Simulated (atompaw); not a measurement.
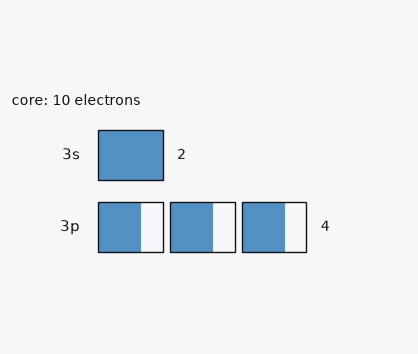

The valence shells of the reference configuration: a box for each of the 2l + 1 orbitals, shaded by the share of the shell that is filled, with the electron count at the right.

S: pseudopotential generation

System: sulfur (S, Z = 16), core [Ne], reference valence 3s2 3p4, valence charge 6.
Method: PAW (atompaw) potential, PBE, non-relativistic, made with atompaw 4.2.0.5.

### Log
```
 Completed calculations for S (AE)

 Exchange-correlation type: GGA, Perdew-Burke-Ernzerhof

 Radial integration grid is logarithmic
 r0 =   4.9965115E-04 h =   7.9944185E-03   n =      1500 rmax =   8.0000000E+01

 Non-relativistic calculation

 AEatom converged in  31 iterations
   nz     =  16.00
   delta  =       3.529508171573E-17

 All Electron Orbital energies:
  n  l      occupancy      energy
  1  0      2.0000000E+00 -1.7621782E+02
  2  0      2.0000000E+00 -1.5466179E+01
  3  0      2.0000000E+00 -1.2600197E+00
  2  1      6.0000000E+00 -1.1501861E+01
  3  1      4.0000000E+00 -5.1605125E-01

 Total energy
   Total                    :     -795.82962896735057

 ---
 Completed calculations for S (SC)

 Exchange-correlation type: GGA, Perdew-Burke-Ernzerhof

 Radial integration grid is logarithmic
 r0 =   4.9965115E-04 h =   7.9944185E-03   n =      1500 rmax =   8.0000000E+01

 Non-relativistic calculation

 SCatom converged in   1 iterations
   nz     =  16.00
   delta  =       1.100136996151E-18

 Valence Electron Orbital energies:
  n  l      occupancy      energy
   3  0      2.0000000E+00 -1.2600197E+00
   3  1      4.0000000E+00 -5.1605125E-01

 Total energy
   Total                    :     -795.82962896746471
   Valence                  :      -65.79469650502574

 PAW parameters:
       lmax =            2
         rc =    1.7098838238495475
        irc =         1019
   rc_shape =    1.4000393147673784
    rc_vloc =    1.3559618400231164
    rc_core =    1.4226122807542150
   Vloc: truncated form - Vps(r)=A.sin(qr)/r for r<rc
   Projector type: RRKJ pseudization + Vanderbilt ortho.
   Bessel compensation charge shape zeroed at   1.4000E+00

 Number of basis functions     5
 No.   n  nodes  l      Energy         Cp coeff         Occ
  1    3    2    0   -0.1260020E+01 -0.6169754E+01  0.2000000E+01
  2  999    3    0    0.6500000E+00 -0.1928554E+00  0.0000000E+00
  3    3    1    1   -0.5160512E+00  0.1733688E+02  0.4000000E+01
  4  999    2    1    0.4100000E+01  0.2123519E+00  0.0000000E+00
  5  999    0    2    0.5000000E-01 -0.2994068E+01  0.0000000E+00

 Eigenvalues of overlap operator (in the basis of projectors):
    1        1.24844786E-02
    2        5.80963800E-02
    3        9.49740970E+00
    4        1.19327241E+01
    5        1.31057372E+01

 Orbital leakage outside PAW augmentation regions
   orb  is_core?  %out_of_sphere
   1 0    T           0.00
   2 0    T           0.01
   3 0    F          43.70
   2 1    T           0.03
   3 1    F          60.45

 Summary of PAW energies
   Total valence energy     :    -65.79513590096113
   Smooth energy            :     29.71555541700344
   One center               :    -95.51069131796457
   Smooth kinetic           :      7.93991544873033
   Vloc energy              :      1.88224680175086
   Smooth exch-corr         :     -4.70512434067224
   One-center xc            :    -46.05428050755090

  Detected negative values for pseudo core + nhat
    which may cause trouble
  Please try reducing rc_core and or adjusting compensation charge shape
```

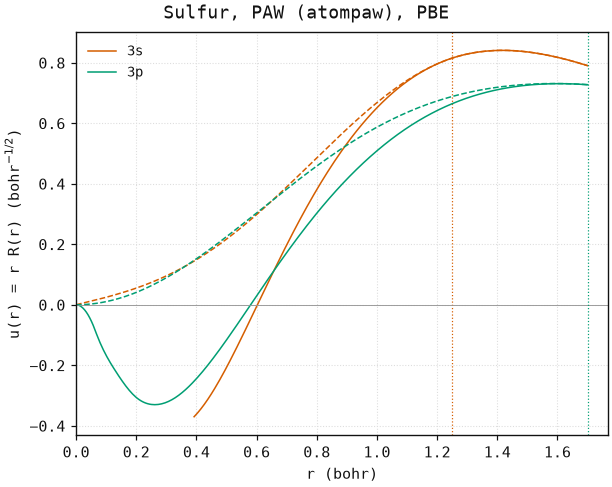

Pseudo-waves (dashed) against the all-electron radial functions (solid). Dotted lines mark the matching radii. The innermost oscillations of some all-electron curves aren't drawn. Pseudo-waves: 3s has no node; 3p has no node.

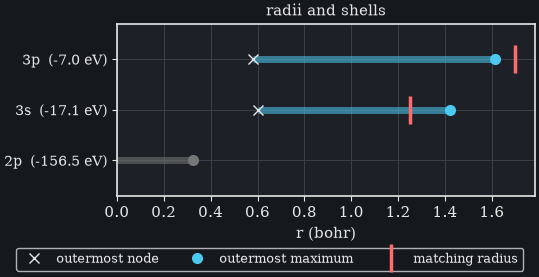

Outer shells of the all-electron reference atom: each bar runs from the outermost node (or the nucleus) to the outermost maximum of u(r); the tick is the radius chosen for the pseudo-wave. Shells without a tick have no pseudo-wave of their own. Levels, nodes and maxima are from ld1.x, non-relativistic.

- Radii against the shells: 3s: 1.25 bohr, between node and maximum; 3p: 1.70 bohr, outside the maximum.

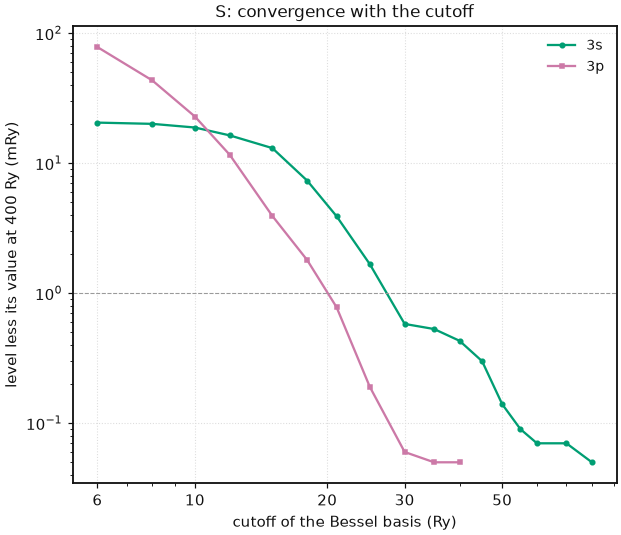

The pseudo-atom Hamiltonian at the reference potential is diagonalised in spherical Bessel functions (20 bohr box) up to the cutoff. Curves: distance of each valence level from its value at 400 Ry.

- Hardest occupied shell: 3s: its level needs 30 Ry to come within 1 mRy, against 21 Ry for 3p.
- Cutoffs from which each level stays within 1 mRy: 3s: 30 Ry; 3p: 21 Ry.
- Cutoffs for 10 and 1 mRy in the occupation-weighted sum of levels: 25 Ry and 45 Ry, on the ladder of cutoffs that was run.

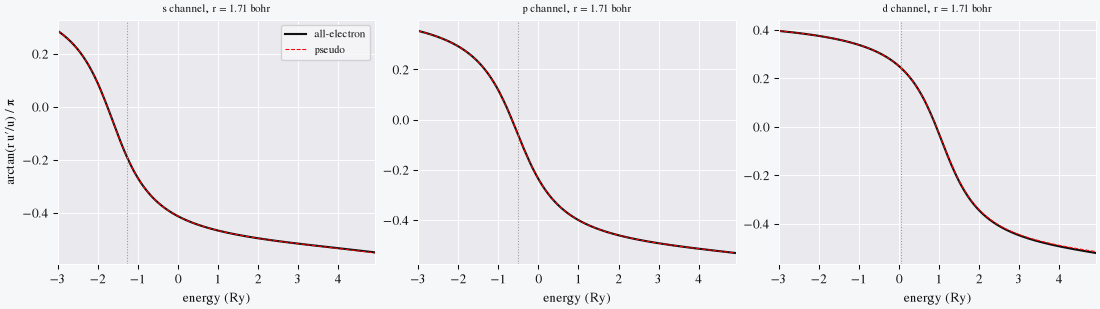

Unwrapped phase arctan(r u′/u) in units of π against energy, all-electron (solid) and pseudo (dashed); the pseudo phase is matched to the all-electron one at the reference energy. Here u = r R(r). The dotted line marks the reference energy of the channel.

- Range over which the phases agree within 0.05 rad: s: over the whole range drawn; p: over the whole range drawn; d: over the whole range drawn.
- Ghost states: the plot shows none: the two phases stay within 0.02 rad of each other in all channels drawn. The separate test gives: no ghost state below the valence levels in the s, p, d, f channels.
- Poles, where the radial function vanishes at the test radius: s: all-electron at 2.1 Ry, pseudo at 2.1 Ry; p: all-electron at 3.3 Ry, pseudo at 3.3 Ry; d: all-electron at 4.2 Ry, pseudo at 4.3 Ry.

### Input file
```
S 16
GGA-PBE loggrid 1500 logderivrange -3 5 201
3 3 0 0 0 0
3 1 4
0 0 0
c
c
v
c
v
2
1.70 1.40 1.35 1.42
y
0.65
n
y
4.1
n
y
0.05
n
custom rrkj vanderbiltortho besselshape
bessel
1.25
1.70
1.70
1.70
1.45
```

The lines that ask for output files, and the closing END, are left off the end of the input.

Run as:
```bash
atompaw < S.input > S.log
```

### Key numbers

- outcome: generated
- cutoffs needed: 25 Ry and 45 Ry (the cutoffs, on a coarse ladder, from which the occupation-weighted sum of valence levels, in a spherical-Bessel basis at the reference potential, stays within 10 and 1 mRy of its value at 400 Ry); ghost states and empty shells don't enter this sum
- ghost test: no ghost state below the valence levels in the s, p, d, f channels (spherical-Bessel basis up to 400 Ry, 20 bohr box)
- lowest eigenvalue of the overlap operator S in a Bessel basis (separate test): 0.043 (s channel)
- overlap eigenvalues printed by atompaw (projector basis): 0.0125, 0.0581, 9.5, 11.9, 13.1
- warning: the pseudo core plus compensation charge is negative at some radii, so no UPF file was written
- share of each valence orbital outside the PAW sphere: 3s 44 %, 3p 60 %
- range over which the phases arctan(r u′/u) at the test radius agree within 0.05 rad (a looser test near the poles than one of phase shifts): s: over the whole range computed; p: over the whole range computed; d: over the whole range computed
- valence energy, all-electron and PAW: −65.7947 and −65.7951 Ry
- hardware: 1 CPU thread, shared host

### Remarks

The overlap operator is close to singular, which makes the set fragile in plane-wave runs.

The atompaw run behind this took 0.47 s of wall time on one thread (processor not recorded).
